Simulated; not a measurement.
# Ru (P6_3/mmc, 2 atoms in the cell) under uniaxial strain along c

Wanted: the shifts of the zone-centre modes of Ru (P6_3/mmc, 2 atoms in the cell) with strain.

Main program and level: unnamed code; DFT PBEsol, scalar-relativistic, plane waves, PAW; PAW set soft_1.

## 1. Starting point

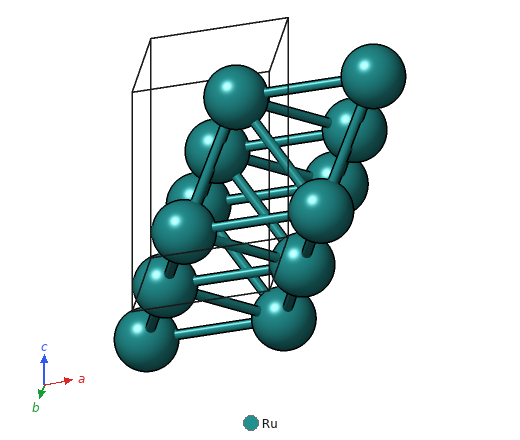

Start, viewed from a free direction; ruthenium teal. 2×3×1 cells are drawn.

## 2. Bringing the structure to rest

The cell and atoms are relaxed, since residual forces and stress would shift the frequencies.

input.yaml

```yaml
crystal:
  lattice:
    - [2.7058, 0.0, 0.0]
    - [-1.3529, 2.3432915376, 0.0]
    - [0.0, 0.0, 4.2819]
  atoms:
    - { symbol: Ru, position: [0.33333333, 0.66666667, 0.25] }
    - { symbol: Ru, position: [0.66666667, 0.33333333, 0.75] }
kpoints:
  mp_grid: { grid: [18, 18, 10] }
hamiltonian:
  xc: pbesol
  pseudopotentials: { kind: paw, paw: { folder: soft_1 }, xc_functional: pbe }
scf:
  occupations: { method: gaussian, width: 0.1 }
output:
  forces: true
  stress: true
  eigenvalues: true
  write_density: true
  write_potential: true
  elf: true
  volumetric_format: npy
relax:
  adjacent_minimum: "off"
  f_tol: 0.005
  max_steps: 80
  cell: { stress_tol: 0.05 }
```

Command:

```bash
$ dft run input.yaml --threads 4 --pin off --max-ram 10240MiB --backend cpu --events-out ev --progress --plain --runs-dir out
```

Numbers of over 12 decimals in the logs are rounded to 6 here.

Output:

```text
Engine: dft, x86_64-unknown-linux-gnu
Pseudopotentials: kind: paw
Pseudopotential: Ru, paw, valence charge 16, recommended cutoff 420 eV (normal), soft_1/Ru.paw
Functional definition: PBEsol
  exchange = pbesol_x
  correlation = pbesol_c
Crystal: 2 atoms, lattice volume = 27.149 Å³
Basis set: ecut = 420 eV, 537 PW (Γ), exchange–correlation on 40×40×60 points (8 copies of the dense FFT grid, shifted against one another)
Bands: 20, of which v1, the nominal top of the filled ones, is band 16 counted from 1 (15 counted from 0)
Symmetry: 24 space group operations
Space group: P63/mmc (ITA 194), of the structure as read, at distance tolerance 3.0e-5 Å
k-points: 222 of 3240
Non-local potential: Ru, projectors of the file, l = 0: 3, l = 1: 2, l = 2: 2, l = 3: 1
PAW form: soft (Blöchl's): semilocal exchange-correlation on the pseudo side does not see the compensation charge
PAW frozen core: Ru, regenerated for the run's functional, and the local potential with it (the file was generated under x = pbe(κ = 0.804, μ = 0.219515), c = pbe(β = 0.066725))
PAW one-centre angular grid: Ru, 590 points (default); XC on 64 Gauss nodes
Initial density: superposition of atomic densities (chi_scale 0.1, normalization cell)
Initial wavefunctions: pseudopotential atomic-orbital guess
Functional: x = pbesol(κ = 0.804, μ = 0.123457), c = pbesol(β = 0.046)
SCF iter   1: F=—  HF=-11634.582468 eV  |F-HF|=—  |Δ(HF+E_count)|=         —  Δρ=1.31e-1  dr2=4.49e0  ethr=3.10e-3  ⟨swp⟩=5.0  Hψ=17320  notcnv=0
preconditioner: auto → none  [metal: Δε(μ)=0.011 eV  Ē_g=6.225 eV  σ=0.100 eV  W_gap=0.06  n_scr=8 (ndim 8)  ℏωp=28.5 eV  f_vac=0.000  D(μ)=1.80/eV (n_scr^D=22)  sad-step TF]
SCF iter   2: F=—  HF=-11633.500338 eV  |F-HF|=—  |Δ(HF+E_count)|=    1.08e0  Δρ=7.02e-2  dr2=1.28e0  ethr=3.10e-3  ⟨swp⟩=2.3  Hψ=8958  notcnv=0  defer=50
SCF iter   3: F=—  HF=-11633.086306 eV  |F-HF|=—  |Δ(HF+E_count)|=   4.14e-1  Δρ=3.99e-3  dr2=1.66e-3  ethr=3.10e-3  ⟨swp⟩=2.0  Hψ=6969  notcnv=0  defer=50
SCF iter   4: F=—  HF=-11633.087952 eV  |F-HF|=—  |Δ(HF+E_count)|=   1.65e-3  Δρ=3.27e-4  dr2=6.97e-6  ethr=5.18e-6  ⟨swp⟩=2.5  Hψ=9909  notcnv=0  defer=47
SCF iter   5: F=—  HF=-11633.087951 eV  |F-HF|=—  |Δ(HF+E_count)|=   9.46e-7  Δρ=1.59e-4  dr2=4.42e-6  ethr=2.18e-8  ⟨swp⟩=2.0  Hψ=7974  notcnv=0  defer=47
SCF iter   6: F=—  HF=-11633.087950 eV  |F-HF|=—  |Δ(HF+E_count)|=   1.54e-6  Δρ=2.72e-5  dr2=1.09e-7  ethr=1.38e-8  ⟨swp⟩=3.0  Hψ=8127  notcnv=0  defer=47
SCF iter   7: F=-11633.087950 eV  HF=-11633.087950 eV  |F-HF|=9.15e-10  |Δ(HF+E_count)|=   4.18e-8  Δρ=3.50e-6  dr2=2.29e-9  ethr=3.13e-10  ⟨swp⟩=8.4  Hψ=25998  notcnv=0
SCF 1 converged in 7 iterations: F = -11633.087950 eV  dr2 = 2.29e-9
  greatest PAW one-centre occupation: 1.000 electrons in one spin orbital (limit 2), on the Ru atom at site 1 (counted from 0), in its partial waves of l = 0
relax step   1: F+E_penalty+E_count = -11633.08794969 eV  Δ(F+E_penalty+E_count) = +0.000e0 eV  max|allowed force component| = 3.469e-17 eV/Å  Δτ_max = 0.0000 Å  P = -6.305 GPa  Ω = 27.149 Å³  (7 SCF iters, dr2 threshold 1.00e-7 eV, accepted)
Crystal: 2 atoms, lattice volume = 26.075 Å³
Initial density: handed on by an earlier stage of this run
Initial wavefunctions: those handed on with the density
iter 1 solved again at ethr=6.49e-6 eV; its pass at ethr=3.10e-3 eV (dr2=2.08e-3 eV) is discarded
SCF iter   1: F=—  HF=-11633.086392 eV  |F-HF|=—  |Δ(HF+E_count)|=         —  Δρ=3.14e-3  dr2=1.65e-3  ethr=6.49e-6  ⟨swp⟩=1.0  Hψ=22943  notcnv=0
preconditioner: auto → none  [metal: Δε(μ)=0.003 eV  Ē_g=6.174 eV  σ=0.100 eV  W_gap=0.02  n_scr=8 (ndim 8)  ℏωp=29.1 eV  f_vac=0.000  D(μ)=1.71/eV (n_scr^D=22)]
SCF iter   2: F=—  HF=-11633.086162 eV  |F-HF|=—  |Δ(HF+E_count)|=   2.30e-4  Δρ=1.36e-3  dr2=1.68e-4  ethr=5.14e-6  ⟨swp⟩=2.0  Hψ=5962  notcnv=0
SCF iter   3: F=—  HF=-11633.086178 eV  |F-HF|=—  |Δ(HF+E_count)|=   1.54e-5  Δρ=3.03e-4  dr2=1.02e-5  ethr=5.24e-7  ⟨swp⟩=1.0  Hψ=4440  notcnv=0
iter 4 did not close the SCF: its close was put off for the readings that it lacked (scf_convergence_deferred on its scf_iter line)
SCF iter   4: F=-11633.086181 eV  HF=-11633.086181 eV  |F-HF|=2.22e-8  |Δ(HF+E_count)|=   2.95e-6  Δρ=2.75e-5  dr2=3.65e-8  ethr=3.19e-8  ⟨swp⟩=2.4  Hψ=7085  notcnv=0
iter 5 did not close the SCF: its close was put off for the readings that it lacked (scf_convergence_deferred on its scf_iter line)
SCF iter   5: F=-11633.086181 eV  HF=-11633.086181 eV  |F-HF|=1.27e-10  |Δ(HF+E_count)|=   4.33e-8  Δρ=1.27e-6  dr2=2.79e-10  ethr=1.14e-10  ⟨swp⟩=2.3  Hψ=7388  notcnv=0
SCF iter   6: F=-11633.086181 eV  HF=-11633.086181 eV  |F-HF|=0.00e0  |Δ(HF+E_count)|=  1.09e-10  Δρ=2.48e-7  dr2=7.01e-12  ethr=1.00e-12  ⟨swp⟩=4.3  Hψ=22091  notcnv=0
SCF 2 converged in 6 iterations: F = -11633.086181 eV  dr2 = 7.01e-12
relax step   2: F+E_penalty+E_count = -11633.08618069 eV  Δ(F+E_penalty+E_count) = +1.769e-3 eV  max|allowed force component| = 9.252e-18 eV/Å  Δτ_max = 0.0000 Å  P = +7.878 GPa  Ω = 26.075 Å³  energy of the carried Pulay correction = +1.673e-3 eV  (6 SCF iters, dr2 threshold 2.00e-7 eV, rejected (line search))
Crystal: 2 atoms, lattice volume = 26.662 Å³
iter 1 solved again at ethr=1.44e-6 eV; its pass at ethr=3.10e-3 eV (dr2=4.59e-4 eV) is discarded
SCF iter   1: F=—  HF=-11633.098957 eV  |F-HF|=—  |Δ(HF+E_count)|=         —  Δρ=1.71e-3  dr2=4.96e-4  ethr=1.44e-6  ⟨swp⟩=1.1  Hψ=22821  notcnv=0
preconditioner: auto → none  [metal: Δε(μ)=0.003 eV  Ē_g=5.991 eV  σ=0.100 eV  W_gap=0.02  n_scr=8 (ndim 8)  ℏωp=28.8 eV  f_vac=0.000  D(μ)=1.77/eV (n_scr^D=22)]
SCF iter   2: F=—  HF=-11633.098895 eV  |F-HF|=—  |Δ(HF+E_count)|=   6.19e-5  Δρ=7.54e-4  dr2=5.29e-5  ethr=1.44e-6  ⟨swp⟩=2.0  Hψ=6008  notcnv=0
SCF iter   3: F=—  HF=-11633.098892 eV  |F-HF|=—  |Δ(HF+E_count)|=   3.14e-6  Δρ=1.63e-4  dr2=3.29e-6  ethr=1.65e-7  ⟨swp⟩=1.0  Hψ=4440  notcnv=0
SCF iter   4: F=—  HF=-11633.098892 eV  |F-HF|=—  |Δ(HF+E_count)|=   6.70e-7  Δρ=1.59e-5  dr2=1.24e-8  ethr=1.03e-8  ⟨swp⟩=2.1  Hψ=6419  notcnv=0
SCF iter   5: F=—  HF=-11633.098892 eV  |F-HF|=—  |Δ(HF+E_count)|=   1.53e-8  Δρ=6.18e-7  dr2=7.06e-11  ethr=3.87e-11  ⟨swp⟩=2.6  Hψ=8066  notcnv=0
SCF iter   6: F=-11633.098892 eV  HF=-11633.098892 eV  |F-HF|=0.00e0  |Δ(HF+E_count)|=  2.18e-11  Δρ=1.29e-7  dr2=1.70e-12  ethr=1.00e-12  ⟨swp⟩=5.7  Hψ=18855  notcnv=0
SCF 3 converged in 6 iterations: F = -11633.098892 eV  dr2 = 1.70e-12
relax step   3: F+E_penalty+E_count = -11633.09889220 eV  Δ(F+E_penalty+E_count) = -1.094e-2 eV  max|allowed force component| = 2.544e-17 eV/Å  Δτ_max = 0.0000 Å  P = -0.265 GPa  Ω = 26.662 Å³  energy of the carried Pulay correction = +7.491e-4 eV  (6 SCF iters, accepted)
[...]
relax step   4: F+E_penalty+E_count = -11633.09894028 eV  Δ(F+E_penalty+E_count) = -4.807e-5 eV  max|allowed force component| = 1.064e-16 eV/Å  Δτ_max = 0.0000 Å  P = -0.001 GPa  Ω = 26.642 Å³  energy of the carried Pulay correction = +7.799e-4 eV  (6 SCF iters, dr2 threshold 2.00e-7 eV, accepted)
Basis set: ecut = 420 eV, 537 PW (Γ), exchange–correlation on 36×36×60 points (8 copies of the dense FFT grid, shifted against one another)
Initial wavefunctions: pseudopotential atomic-orbital guess (no wavefunctions were taken with the density)
iter 1 solved again at ethr=1.64e-8 eV; its pass at ethr=3.10e-3 eV (dr2=5.25e-6 eV) is discarded
SCF iter   1: F=—  HF=-11633.098189 eV  |F-HF|=—  |Δ(HF+E_count)|=         —  Δρ=3.46e-5  dr2=3.49e-8  ethr=1.64e-8  ⟨swp⟩=3.6  Hψ=31927  notcnv=0
SCF iter   2: F=—  HF=-11633.098178 eV  |F-HF|=—  |Δ(HF+E_count)|=   1.07e-5  Δρ=1.68e-5  dr2=6.11e-9  ethr=1.09e-10  ⟨swp⟩=2.5  Hψ=7947  notcnv=0
SCF iter   3: F=—  HF=-11633.098178 eV  |F-HF|=—  |Δ(HF+E_count)|=   2.30e-8  Δρ=2.44e-6  dr2=2.61e-10  ethr=1.91e-11  ⟨swp⟩=2.9  Hψ=6684  notcnv=0
iter 4 did not close the SCF: its close was put off for the readings that it lacked (scf_convergence_deferred on its scf_iter line)
SCF iter   4: F=-11633.098178 eV  HF=-11633.098178 eV  |F-HF|=1.82e-12  |Δ(HF+E_count)|=  4.69e-10  Δρ=1.60e-7  dr2=1.13e-12  ethr=1.00e-12  ⟨swp⟩=2.9  Hψ=8011  notcnv=0
iter 5 did not close the SCF: its close was put off for the readings that it lacked (scf_convergence_deferred on its scf_iter line)
SCF iter   5: F=-11633.098178 eV  HF=-11633.098178 eV  |F-HF|=0.00e0  |Δ(HF+E_count)|=    0.00e0  Δρ=2.72e-8  dr2=1.29e-13  ethr=1.00e-12  ⟨swp⟩=1.0  Hψ=4440  notcnv=0
iter 6 did not close the SCF: its close was put off for the readings that it lacked (scf_convergence_deferred on its scf_iter line)
SCF iter   6: F=-11633.098178 eV  HF=-11633.098178 eV  |F-HF|=1.82e-12  |Δ(HF+E_count)|=  1.82e-12  Δρ=5.32e-9  dr2=2.08e-15  ethr=1.00e-12  ⟨swp⟩=1.0  Hψ=4440  notcnv=0
iter 7 did not close the SCF: its close was put off for the readings that it lacked (scf_convergence_deferred on its scf_iter line)
SCF iter   7: F=-11633.098178 eV  HF=-11633.098178 eV  |F-HF|=5.46e-12  |Δ(HF+E_count)|=  3.64e-12  Δρ=1.71e-9  dr2=4.20e-16  ethr=1.00e-12  ⟨swp⟩=1.0  Hψ=4440  notcnv=0
SCF iter   8: F=-11633.098178 eV  HF=-11633.098178 eV  |F-HF|=1.82e-12  |Δ(HF+E_count)|=  3.64e-12  Δρ=1.26e-10  dr2=3.26e-18  ethr=1.00e-12  ⟨swp⟩=1.9  Hψ=10764  notcnv=0
SCF 5 converged in 8 iterations: F = -11633.098178 eV  dr2 = 3.26e-18
relax step   5: F+E_penalty+E_count = -11633.09817846 eV  Δ(F+E_penalty+E_count) = +7.618e-4 eV  max|allowed force component| = 1.018e-16 eV/Å  Δτ_max = 0.0000 Å  P = -0.024 GPa  Ω = 26.642 Å³  stress off target by 2.87e-2 GPa  SCF on the basis re-selected at this cell (its energy is not comparable with the rows above)  (8 SCF iters)
basis re-selected at this cell: Δ(F+E_penalty+E_count) = +7.618e-4 eV, ΔP = -0.023 GPa vs the last step (what re-selecting the basis moved, of the pressure what is left beyond the Pulay correction that the steps carried, after the strain that the cell walked since its last selection, with what the two solves' SCF thresholds leave and, on support functions, any second-order correction that the steps lacked; it is no measure of the basis error at this ecutwfc). The dense FFT grid was sized anew with the basis: this SCF ran on 18×18×30 points, the steps before it on 20×20×30, so part of this shift can come from that change (see relax.cell in the input reference). [rest of the remark cut]
SCF converged after 8 iterations
Free energy (F): -11633.098178 eV
Harris-Foulkes:  -11633.098178 eV  (|F-HF|=1.82e-12)
Internal energy: -11633.089318 eV  (E = F + TS)
E sigma→0 (E₀):  -11633.093748 eV
Entropy (-TS):   -0.008861 eV (-4.430 meV/atom)
Fermi energy:    23.720504 eV
--- Per-component energies (eV) ---
  E_band       = -100.670251
  E_kinetic    = 921.638555
  E_local      = -2500.926624  (includes V_loc(G=0)·N_el)
  E_nonlocal   = 828.515652
  E_hartree    = 826.725418
  E_xc         = -338.989037
  E_vxc        = -430.099468  (∫ρ·V_xc dr)
  E_paw        = -6879.993261  (= ΣΔE_a)
  E_vpaw       = -573.250376  (= ΣTr[D̂ρ^β])
  E_aug_tail   = 0.001173  (compensation charges beyond the density's cutoff)
  E_ewald      = -4490.567789
  E_core_change = 0.506593  (= ΣΔE_core)
  E_smearing   = -0.008861  (= −TS)
  E_closure    = 0.000000  (closes the sum)
  Σ components = -11633.098178   (vs F -11633.098178, Δ=0.00e0)
--- Forces (eV/Å), atoms counted from 1 ---
  atom   1  Ru    -0.00000000    -0.00000000    -0.00000000
  atom   2  Ru     0.00000000     0.00000000     0.00000000
  max |Σ_I F_I| component: 4.63e-18 eV/Å
--- Stress (GPa, compression-positive) ---
       -0.028727       0.000000       0.000000
        0.000000      -0.028727      -0.000000
        0.000000      -0.000000      -0.015487
  P = ⅓ Tr σ = -0.0243 GPa (-0.243 kbar)
--- Band table (eV; the first three rows and the last of 222) ---
  k-point 0: bands = [... 12 lower, 21.2354, 21.7527, 21.7527, 22.2894, 22.2894, 24.9583, 24.9583, 24.9889]
  k-point 1: bands = [... 12 lower, 21.1770, 21.6830, 21.6830, 22.4527, 22.4527, 24.6091, 24.9668, 24.9668]
  k-point 2: bands = [... 12 lower, 21.0214, 21.5016, 21.5016, 22.8445, 22.8445, 23.6796, 24.9603, 24.9603]
  k-point 221: bands = [... 12 lower, 20.9286, 20.9286, 22.5021, 22.5021, 25.0001, 25.0001, 32.3018, 32.3018]
--- Relaxed structure (4 steps of the walk, 3 accepted, 1 SCFs on fresh bases) ---
  F+E_penalty+E_count = -11633.09817846 eV   max|allowed force component| = 1.018e-16 eV/Å   (the final SCF, on the basis selected at the relaxed cell)
  cell:  # Å, volume = 26.6419 Å³
    - [2.689685, 0.0, 0.0]
    - [-1.344842, 2.329335, -5.57170542618494e-19]
    - [0.0, -1.018118534624168e-18, 4.252380]
  atoms:
    - { symbol: Ru, position: [0.333333, 0.666667, 0.250000] }
    - { symbol: Ru, position: [0.666667, 0.333333, 0.750000] }
```

It took 25 s on 4 threads of Intel Xeon at 2.50GHz (Skylake/Cascade Lake), shared host; peak memory 0.43 GiB.

The steps of the relaxation:

```
step  energy less that of the first step (eV)  largest force component (eV/Å)  pressure (GPa)  volume (Å³)
   1                                   0.0000                          0.0000           -6.31        27.15
   2                                   0.0018                          0.0000            7.88        26.08
   3                                  -0.0109                          0.0000           -0.26        26.66
   4                                  -0.0110                          0.0000            0.00        26.64
  5*                                  -0.0102                          0.0000           -0.02        26.64
```

Relaxation steps marked * repeat the geometry before them on a plane-wave basis chosen anew for their cell, so energy and pressure can jump there. Relaxation step 2 was tried and not accepted.

The run keeps the 24 symmetry operations that it works with, so distortions that break them were not tested.

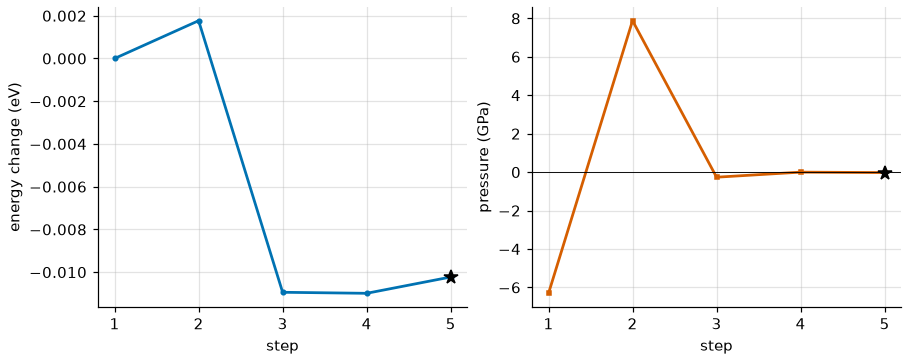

Energy and pressure along the relaxation. Stars mark steps on a basis chosen anew.

```
conventional cell, symmetrised  before  after  change
                         a (Å)   2.706  2.690  -0.6 %
                         b (Å)   2.706  2.690  -0.6 %
                         c (Å)   4.282  4.252  -0.7 %
              volume (Å³/atom)   13.57  13.32  -1.9 %
```

The relaxed structure:

```cif
data_structure
_symmetry_space_group_name_H-M 'P 1'
_symmetry_Int_Tables_number 1
_cell_length_a 2.6897
_cell_length_b 2.6897
_cell_length_c 4.2524
_cell_angle_alpha 90.000
_cell_angle_beta 90.000
_cell_angle_gamma 120.000
_cell_volume 26.64
loop_
_atom_site_label
_atom_site_type_symbol
_atom_site_fract_x
_atom_site_fract_y
_atom_site_fract_z
_atom_site_occupancy
Ru1 Ru 0.33333 0.66667 0.25000 1
Ru2 Ru 0.66667 0.33333 0.75000 1
```

This step gave:

```
pressure          : -0.02431 GPa
volume per atom   : 13.32 Å³
gap on the k-mesh : 0 eV
```

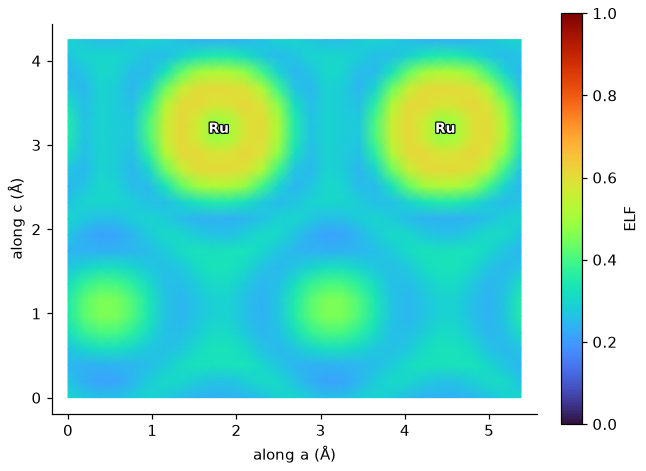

ELF in the ac plane at fractional y = 0.333, with atoms of Ru within 0.2 Å of it. It is the smooth field of the valence electrons, not physical close to the nuclei.

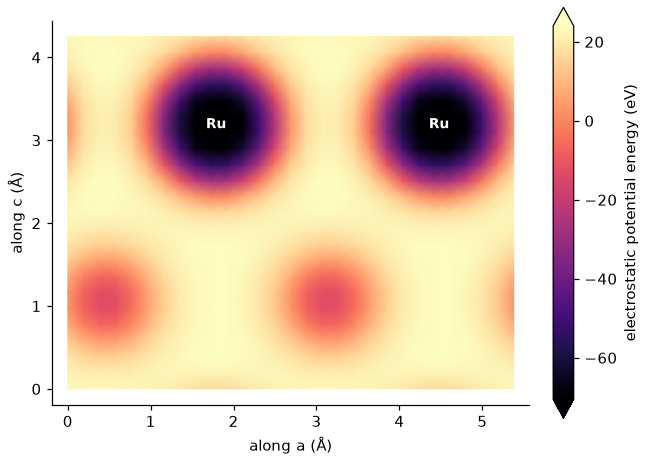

Electrostatic potential energy in the ac plane at fractional y = 0.333, with atoms of Ru within 0.2 Å of it. With pseudopotentials it is smooth inside the atoms' cores, unlike the true potential.

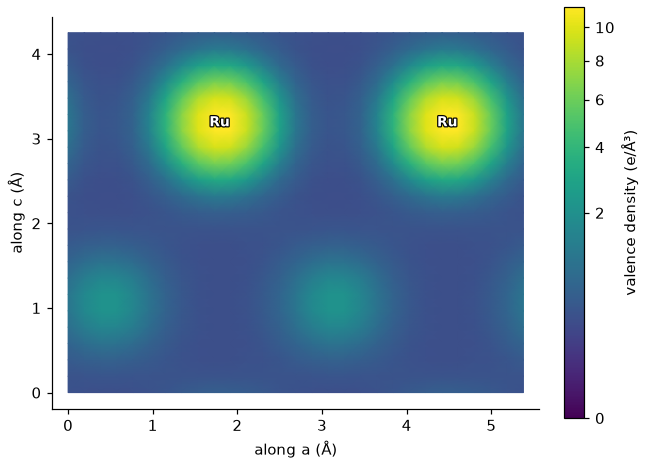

Valence density in the ac plane at fractional y = 0.333, with atoms of Ru within 0.2 Å of it. It is the smooth field of the valence electrons, not physical close to the nuclei. The colour scale is stretched toward low values.

In this step the volume went from 13.57 to 13.32 Å³/atom.

## 3. Tight relaxation

Phonons need small forces and stress, so the relaxation is finished with tight tolerances on 18×18×12 k points.

input.yaml

```yaml
crystal:
  lattice:
    - [2.6896847641, 0.0, 0.0]
    - [-1.344842382, 2.3293353338, 0.0]
    - [0.0, 0.0, 4.2523798121]
  atoms:
    - { symbol: Ru, position: [0.3333333333, 0.6666666667, 0.25] }
    - { symbol: Ru, position: [0.6666666667, 0.3333333333, 0.75] }
kpoints:
  mp_grid: { grid: [18, 18, 12] }
hamiltonian:
  xc: pbesol
  pseudopotentials: { kind: paw, paw: { folder: soft_1 }, xc_functional: pbe }
scf:
  occupations: { method: methfessel_paxton, width: 0.2 }
output:
  forces: true
  stress: true
  eigenvalues: true
relax:
  adjacent_minimum: "off"
  f_tol: 0.001
  max_steps: 60
  cell: { stress_tol: 0.01 }
```

Output:

```text
[...]
Crystal: 2 atoms, lattice volume = 26.642 Å³
Basis set: ecut = 420 eV, 537 PW (Γ), exchange–correlation on 36×36×60 points (8 copies of the dense FFT grid, shifted against one another)
Bands: 20, of which v1, the nominal top of the filled ones, is band 16 counted from 1 (15 counted from 0)
Symmetry: 24 space group operations
[...]
k-points: 259 of 3888
[...]
k-point 258: bands = [... 12 lower, 20.9317, 20.9317, 22.5060, 22.5060, 25.0001, 25.0001, 32.3014, 32.3014]
--- Relaxed structure (3 steps of the walk, 3 accepted, 1 SCFs on fresh bases) ---
[...]
cell:  # Å, volume = 26.6387 Å³
    - [2.690499, -2.88762939328616e-11, 0]
    - [-1.345250, 2.330041, 0]
    - [0, 0, 4.249296]
  atoms:
    - { symbol: Ru, position: [0.333333, 0.666667, 0.25] }
    - { symbol: Ru, position: [0.666667, 0.333333, 0.750000] }
[key lines of the parts left out:]
SCF converged after 5 iterations
Free energy (F): -11633.095649 eV
Fermi energy:    23.734907 eV
P = ⅓ Tr σ = 0.0005 GPa (0.005 kbar)
```

Run time: 21 s. Hardware: 4 threads; peak memory 0.45 GiB; 56 s of CPU time.

Little changed from the start: no atom moved by 0.005 Å and no cell edge by 0.1 %.

Numbers from this step:

* pressure: 5.01e-4 GPa

The forces vanish by symmetry and the pressure is 0.001 GPa, within the tolerances set. The cell now holds 13.32 Å³/atom.

(Part 1 of 3 ends here.)

[Logs are printed without paths, hosts, clocks, repeated set-up lines and the standing remarks that a program may print on its own settings, such as how far it seeks lower states.]

[Hosts, paths, dates, database ids (printed as entryN), source tags and the programs' standing remarks are cut or masked in the printed files.]
